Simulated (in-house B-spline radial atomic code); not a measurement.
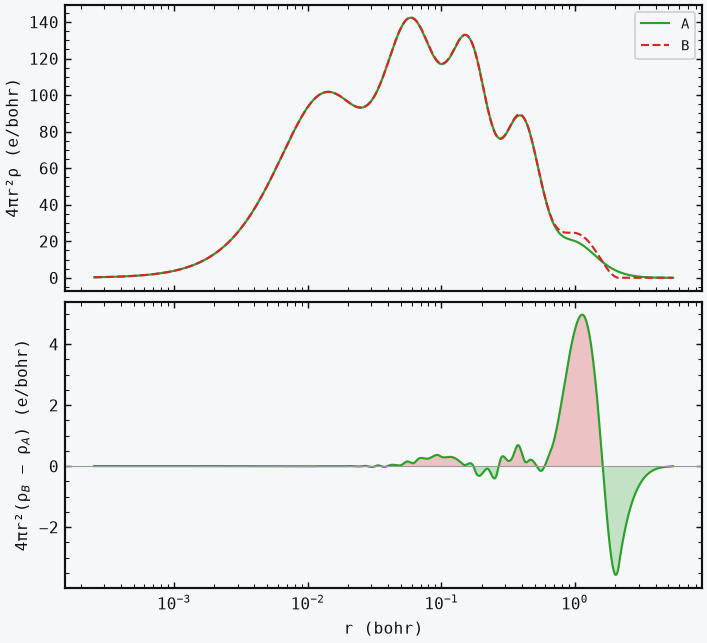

The gold ion Au⁺ in [Xe] 4f14 5d10 was computed in two surroundings: the hard spherical wall at 2.12 bohr; the hard spherical wall at 6.81 bohr. All numbers are computed, not measured: non-relativistic B3LYP, spherical fractional occupations, point nucleus, hard spherical wall, basis-set limit (an in-house B-spline radial code).

The plot shows both radial densities and the radial density of run B less that of run A; on the logarithmic r axis, areas aren't charges.

Which run is A and which is B? Where does the charge move?

Answer. A is the hard spherical wall at 6.81 bohr; B is the hard spherical wall at 2.12 bohr. B holds 3.1 electrons more than A where the difference is positive (most at r = 1.1 bohr) and 3.1 electrons fewer where it is negative (most at r = 2.0 bohr), with no net change. The tighter surroundings push the outer density inwards. The energy of B less that of A is 188.4 eV.

Of two timed runs behind this, the shorter took 0.19 s of wall time and the longer 0.21 s, on one thread (processor not recorded).
